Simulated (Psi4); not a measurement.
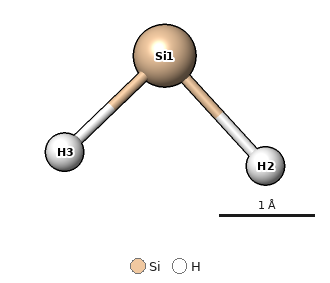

Fig. 1: The structure as given in the input (ball-and-stick view, seen at a tilt; atoms are numbered from 1 in the order of the input). Bond lengths as drawn: H–Si 1.57 Å.

**Geometry relaxation, with input and output: SiH2 (part 1 of 3)**

System: SiH2, SMILES [SiH2].
Method: HF/3-21G, RHF (Psi4 1.11).

The atoms were displaced at random from an optimised geometry.

## The input (h2si.dat)
```
memory 1.6 GB

molecule {
  0 1
  Si
  H 1 r2
  H 1 r3 2 a3

  r2 = 1.571665
  r3 = 1.568815
  a3 = 88.86151
}

set {
  reference rhf
}

E = opt('hf/3-21G')
print_variables()
```

Run on 1 thread of Intel Xeon (Granite Rapids), 16 GiB of memory available, shared host.

Launched with:
```bash
psi4 -n 1 h2si.dat h2si.out
```

## What the program printed
```
Psi4 1.11 release

gradient() will perform analytic gradient computation.

   => Loading Basis Set <=

    Name: 3-21G
    Role: ORBITAL
    Keyword: BASIS

         ---------------------------------------------------------
                                   SCF
                              RHF Reference
                        1 Threads,   1525 MiB Core
         ---------------------------------------------------------

  ==> Geometry <==

    Molecular point group: cs
    Full point group: Cs

    Geometry (in Angstrom), charge = 0, multiplicity = 1:

       Center              X                  Y                   Z               Mass
    ------------   -----------------  -----------------  -----------------  -----------------
         SI           0.052705672009     0.053859266347     0.000000000000    27.976926534650
         H            0.052705672009    -1.517805733653     0.000000000000     1.007825032230
         H           -1.515799628406     0.022688337650     0.000000000000     1.007825032230

  Running in cs symmetry.

  Rotational constants: A =      7.13176  B =      6.92066  C =      3.51231 [cm^-1]
  Rotational constants: A = 213804.83124  B = 207476.26983  C = 105296.50807 [MHz]
  Nuclear repulsion =    9.676821644093881

  Charge       = 0
  Multiplicity = 1
  Electrons    = 16
  Nalpha       = 8
  Nbeta        = 8

  ==> Algorithm <==

  SCF Algorithm Type is DF.
  DIIS enabled.
  MOM disabled.
  Fractional occupation disabled.
  Guess Type is SAD.
  Energy threshold   = 1.00e-08
  Density threshold  = 1.00e-08
  Integral threshold = 1.00e-12

  ==> Primary Basis <==

  Basis Set: 3-21G
    Blend: 3-21G
    Number of shells: 11
    Number of basis functions: 17
    Number of Cartesian functions: 17
    Spherical Harmonics?: false
    Max angular momentum: 1

   => Loading Basis Set <=

    Name: (3-21G AUX)
    Role: JKFIT
    Keyword: DF_BASIS_SCF

  ==> Integral Setup <==

  DFHelper Memory: AOs need 0.001 GiB; user supplied 1.118 GiB.
  SCF_SUBTYPE=INCORE selected. In-core MEM_DF algorithm will be used.
  Using in-core AOs.

  ==> MemDFJK: Density-Fitted J/K Matrices <==

    J tasked:                   Yes
    K tasked:                   Yes
    wK tasked:                   No
    Memory [MiB]:              1144
    Algorithm:                 Core
    Schwarz Cutoff:           1E-12
    Mask sparsity (%):       0.0000
    Fitting Condition:        1E-10

   => Auxiliary Basis Set <=

  Basis Set: (3-21G AUX)
    Blend: DEF2-UNIVERSAL-JKFIT
    Number of shells: 50
    Number of basis functions: 195
    Number of Cartesian functions: 195
    Spherical Harmonics?: false
    Max angular momentum: 4

  Minimum eigenvalue in the overlap matrix is 5.2078456485E-02.
  Reciprocal condition number of the overlap matrix is 1.6697593813E-02.
    Using symmetric orthogonalization.

  ==> Pre-Iterations <==

  SCF Guess: Superposition of Atomic Densities via on-the-fly atomic UHF (no occupation information).

   -------------------------
    Irrep   Nso     Nmo
   -------------------------
     A'        14      14
     A"         3       3
   -------------------------
    Total      17      17
   -------------------------

  ==> Iterations <==

                           Total Energy        Delta E     RMS |[F,P]|

   @DF-RHF iter SAD:  -287.86873581545973   -2.87869e+02   0.00000e+00
   @DF-RHF iter   1:  -288.47894145721693   -6.10206e-01   4.02938e-03 ADIIS/DIIS
   @DF-RHF iter   2:  -288.48269711313321   -3.75566e-03   7.20816e-04 ADIIS/DIIS
   @DF-RHF iter   3:  -288.48285965375254   -1.62541e-04   1.56502e-04 ADIIS/DIIS
   @DF-RHF iter   4:  -288.48286834772313   -8.69397e-06   2.82411e-05 DIIS
   @DF-RHF iter   5:  -288.48286866029321   -3.12570e-07   5.76587e-06 DIIS
   @DF-RHF iter   6:  -288.48286867531311   -1.50199e-08   5.83412e-07 DIIS
   @DF-RHF iter   7:  -288.48286867543857   -1.25453e-10   5.80010e-08 DIIS
   @DF-RHF iter   8:  -288.48286867543965   -1.08002e-12   6.93200e-09 DIIS
  Energy and wave function converged.

  ==> Post-Iterations <==

    Orbital Energies [Eh]
    ---------------------

    Doubly Occupied:

       1Ap   -68.317974     2Ap    -6.124201     1App   -4.216365
       3Ap    -4.215273     4Ap    -4.214017     5Ap    -0.677852
       6Ap    -0.443039     7Ap    -0.340704

    Virtual:

       2App    0.002788     8Ap     0.157974     9Ap     0.251684
      10Ap     0.417544    11Ap     0.492021    12Ap     0.508059
       3App    0.512251    13Ap     1.306956    14Ap     1.313519

    Final Occupation by Irrep:
             Ap   App
    DOCC [     7,    1 ]
    NA   [     7,    1 ]
    NB   [     7,    1 ]

  @DF-RHF Final Energy:  -288.48286867543965

   => Energetics <=

    Nuclear Repulsion Energy =              9.6768216440938808
    One-Electron Energy =                -419.2205339929431034
    Two-Electron Energy =                 121.0608436734095790
    Total Energy =                       -288.4828686754396472

Computation Completed

Properties will be evaluated at   0.000000,   0.000000,   0.000000 [a0]

Properties computed using the SCF density matrix

 Multipole Moments:

 ------------------------------------------------------------------------------------
     Multipole            Electronic (a.u.)      Nuclear  (a.u.)        Total (a.u.)
 ------------------------------------------------------------------------------------

 L = 1.  Multiply by 2.5417464519 to convert [e a0] to [Debye]
 Dipole X            :          1.2820629           -1.3704569           -0.0883939
 Dipole Y            :          1.3137876           -1.4004527           -0.0866651
 Dipole Z            :          0.0000000            0.0000000            0.0000000
 Magnitude           :                                                    0.1237915

 ------------------------------------------------------------------------------------

	total time  =          0 seconds =       0.00 minutes

         ------------------------------------------------------------
                                   SCF GRAD
         ------------------------------------------------------------

  ==> Geometry <==

    Molecular point group: cs
    Full point group: Cs

    Geometry (in Angstrom), charge = 0, multiplicity = 1:

       Center              X                  Y                   Z               Mass
    ------------   -----------------  -----------------  -----------------  -----------------
         SI           0.052705672009     0.053859266347     0.000000000000    27.976926534650
         H            0.052705672009    -1.517805733653     0.000000000000     1.007825032230
         H           -1.515799628406     0.022688337650     0.000000000000     1.007825032230

  Nuclear repulsion =    9.676821644093884

  ==> Basis Set <==

  Basis Set: 3-21G
    Blend: 3-21G
    Number of shells: 11
    Number of basis functions: 17
    Number of Cartesian functions: 17
    Spherical Harmonics?: false
    Max angular momentum: 1

  ==> DFJKGrad: Density-Fitted SCF Gradients <==

    Gradient:                    1
    J tasked:                  Yes
    K tasked:                  Yes
    wK tasked:                  No
    Integrals threads:           1
    Memory [MiB]:             1144
    Schwarz Cutoff:          1E-12
    Fitting Condition:       1E-10

   => Auxiliary Basis Set <=

  Basis Set: (3-21G AUX)
    Blend: DEF2-UNIVERSAL-JKFIT
    Number of shells: 50
    Number of basis functions: 195
    Number of Cartesian functions: 195
    Spherical Harmonics?: false
    Max angular momentum: 4

  -Total Gradient:
     Atom            X                  Y                   Z
    ------   -----------------  -----------------  -----------------
       1        0.014465092610     0.015461262015     0.000000000000
       2       -0.004978533303    -0.010284173090     0.000000000000
       3       -0.009486559306    -0.005177088924     0.000000000000

	total time  =          0 seconds =       0.00 minutes

    			-----------------------------------------

    			 OPTKING 3.0: for geometry optimizations

    			        with contributions from

    			-----------------------------------------

	                            ===> Fragment 1 <==

	 Z (Atomic Numbers)          Masses                          Geom
	      14.000000            27.976927          0.09959929  0.10177926  0.00000000
	       1.000000             1.007825          0.09959929 -2.86823715  0.00000000
	       1.000000             1.007825         -2.86444616  0.04287474  0.00000000

	 - Coordinate -           - BOHR/RAD -       - ANG/DEG -
	 R(1,2)           =         2.970016           1.571665
	 R(1,3)           =         2.964631           1.568815
	 B(2,1,3)         =         1.550926          88.861510

	        --- Internal Coordinate Step in ANG or DEG, aJ/ANG or AJ/DEG ---
	-------------------------------------------------------------------------------
	           Coordinate      Previous         Force          Change          New
	           ----------      --------        ------          ------        ------
	               R(1,2)       1.57166       -0.08473       -0.03795       1.53371
	               R(1,3)       1.56882       -0.07899       -0.03514       1.53367
	             B(2,1,3)      88.86151        0.00113        5.20652      94.06803
	-------------------------------------------------------------------------------

	                                 ==> Convergence Check <==

	Measures of convergence in internal coordinates in au.

	Criteria marked as inactive (o), active & met (*), and active & unmet ( ).

	----------------------------------------------------------------------------------------------~
	   Step    Total Energy     Delta E     Max Force     RMS Force      Max Disp      RMS Disp   ~
	----------------------------------------------------------------------------------------------~
	  Convergence Criteria     1.00e-06 *    3.00e-04 *             o    1.20e-03 *             o~
	----------------------------------------------------------------------------------------------~
	     1    -288.48286868   -2.88e+02      1.48e-02      1.18e-02 o    9.09e-02      7.71e-02 o  ~
	----------------------------------------------------------------------------------------------

Next Geometry in Ang
	Fragment 1 (Ang)

	   Si   0.0179486099   0.0169860258   0.0000000000
	    H   0.0868685227  -1.5151758488   0.0000000000
	    H  -1.5152054170   0.0569316933   0.0000000000

    Structure for next step:
    Molecular point group: cs
    Full point group: Cs

    Geometry (in Angstrom), charge = 0, multiplicity = 1:

    SI
    H             1          r2
    H             1          r3      2          a3

    a3        =   94.0680295162
    r2        =    1.5337111737
    r3        =    1.5336743222

gradient() will perform analytic gradient computation.

  ==> Geometry <==

    Molecular point group: cs
    Full point group: Cs

    Geometry (in Angstrom), charge = 0, multiplicity = 1:

       Center              X                  Y                   Z               Mass
    ------------   -----------------  -----------------  -----------------  -----------------
         SI           0.051405422734     0.047880546407     0.000000000000    27.976926534650
         H            0.051405422734    -1.485830627287     0.000000000000     1.007825032230
         H           -1.478404841590     0.156680738724     0.000000000000     1.007825032230

  Running in cs symmetry.

  Rotational constants: A =      8.20550  B =      6.64002  C =      3.67011 [cm^-1]
  Rotational constants: A = 245994.70021  B = 199062.67504  C = 110027.07919 [MHz]
  Nuclear repulsion =    9.896728714672950

  Charge       = 0
  Multiplicity = 1
  Electrons    = 16
  Nalpha       = 8
  Nbeta        = 8

  ==> Algorithm <==

  SCF Algorithm Type is DF.
  DIIS enabled.
  MOM disabled.
  Fractional occupation disabled.
  Guess Type is READ.
  Energy threshold   = 1.00e-08
  Density threshold  = 1.00e-08
  Integral threshold = 1.00e-12

   => Loading Basis Set <=

    Name: 3-21G
    Role: ORBITAL
    Keyword: BASIS

  Reading orbitals from file scr/h2si.default.4796.180.npy, no projection.

   => Auxiliary Basis Set <=

  Basis Set: (3-21G AUX)
    Blend: DEF2-UNIVERSAL-JKFIT
    Number of shells: 50
    Number of basis functions: 195
    Number of Cartesian functions: 195
    Spherical Harmonics?: false
    Max angular momentum: 4

  Minimum eigenvalue in the overlap matrix is 5.2033168073E-02.
  Reciprocal condition number of the overlap matrix is 1.6642978015E-02.
    Using symmetric orthogonalization.

  ==> Pre-Iterations <==

  SCF Guess: Orbitals guess was supplied from a previous computation.

   -------------------------------------------------------
    Irrep   Nso     Nmo     Nalpha   Nbeta   Ndocc  Nsocc
   -------------------------------------------------------
     A'        14      14       7       7       7       0
     A"         3       3       1       1       1       0
   -------------------------------------------------------
    Total      17      17       8       8       8       0
   -------------------------------------------------------

  ==> Iterations <==

                           Total Energy        Delta E     RMS |[F,P]|

   @DF-RHF iter   0:  -288.50653227584598   -2.88507e+02   5.11912e-03
   @DF-RHF iter   1:  -288.48415619439055    2.23761e-02   5.29666e-04 ADIIS/DIIS
   @DF-RHF iter   2:  -288.48423768849864   -8.14941e-05   1.37490e-04 ADIIS/DIIS
   @DF-RHF iter   3:  -288.48424593645012   -8.24795e-06   2.99907e-05 DIIS
   @DF-RHF iter   4:  -288.48424639386019   -4.57410e-07   2.74912e-06 DIIS
   @DF-RHF iter   5:  -288.48424639704365   -3.18346e-09   2.93423e-07 DIIS
   @DF-RHF iter   6:  -288.48424639706764   -2.39879e-11   2.87362e-08 DIIS
   @DF-RHF iter   7:  -288.48424639706803   -3.97904e-13   4.69070e-09 DIIS
  Energy and wave function converged.

  ==> Post-Iterations <==

    Final Occupation by Irrep:
             Ap   App
    DOCC [     7,    1 ]
    NA   [     7,    1 ]
    NB   [     7,    1 ]

  @DF-RHF Final Energy:  -288.48424639706803

   => Energetics <=

    Nuclear Repulsion Energy =              9.8967287146729497
    One-Electron Energy =                -419.6816119861876473
    Two-Electron Energy =                 121.3006368744466386
    Total Energy =                       -288.4842463970680342

Computation Completed

Properties will be evaluated at   0.000000,   0.000000,   0.000000 [a0]

Properties computed using the SCF density matrix

 Multipole Moments:

 ------------------------------------------------------------------------------------
     Multipole            Electronic (a.u.)      Nuclear  (a.u.)        Total (a.u.)
 ------------------------------------------------------------------------------------

 L = 1.  Multiply by 2.5417464519 to convert [e a0] to [Debye]
 Dipole X            :          1.1578776           -1.3366477           -0.1787701
 Dipole Y            :          1.0785287           -1.2449936           -0.1664649
 Dipole Z            :          0.0000000            0.0000000            0.0000000
 Magnitude           :                                                    0.2442730

 ------------------------------------------------------------------------------------

	total time  =          0 seconds =       0.00 minutes

         ------------------------------------------------------------
                                   SCF GRAD
         ------------------------------------------------------------

  ==> Geometry <==

    Molecular point group: cs
    Full point group: Cs

    Geometry (in Angstrom), charge = 0, multiplicity = 1:

       Center              X                  Y                   Z               Mass
    ------------   -----------------  -----------------  -----------------  -----------------
         SI           0.051405422734     0.047880546407     0.000000000000    27.976926534650
         H            0.051405422734    -1.485830627287     0.000000000000     1.007825032230
         H           -1.478404841590     0.156680738724     0.000000000000     1.007825032230

  Nuclear repulsion =    9.896728714672950

   => Auxiliary Basis Set <=

  Basis Set: (3-21G AUX)
    Blend: DEF2-UNIVERSAL-JKFIT
    Number of shells: 50
    Number of basis functions: 195
    Number of Cartesian functions: 195
    Spherical Harmonics?: false
    Max angular momentum: 4

  -Total Gradient:
     Atom            X                  Y                   Z
    ------   -----------------  -----------------  -----------------
       1        0.000370015610     0.000355379770     0.000000000000
       2        0.000419904657    -0.000832535521     0.000000000000
       3       -0.000789920267     0.000477155751     0.000000000000

	total time  =          0 seconds =       0.00 minutes

    			-----------------------------------------

    			 OPTKING 3.0: for geometry optimizations

    			        with contributions from

    			-----------------------------------------

	                            ===> Fragment 1 <==

	 Z (Atomic Numbers)          Masses                          Geom
	      14.000000            27.976927          0.09714217  0.09048112  0.00000000
	       1.000000             1.007825          0.09714217 -2.80781295  0.00000000
	       1.000000             1.007825         -2.79378025  0.29608369  0.00000000
```

The Psi4 run behind this (3 atoms in its input) took 2.1 s (wall time) on one thread of Intel Xeon 6975P-C (Granite Rapids). The machine was shared, so the time is rough.
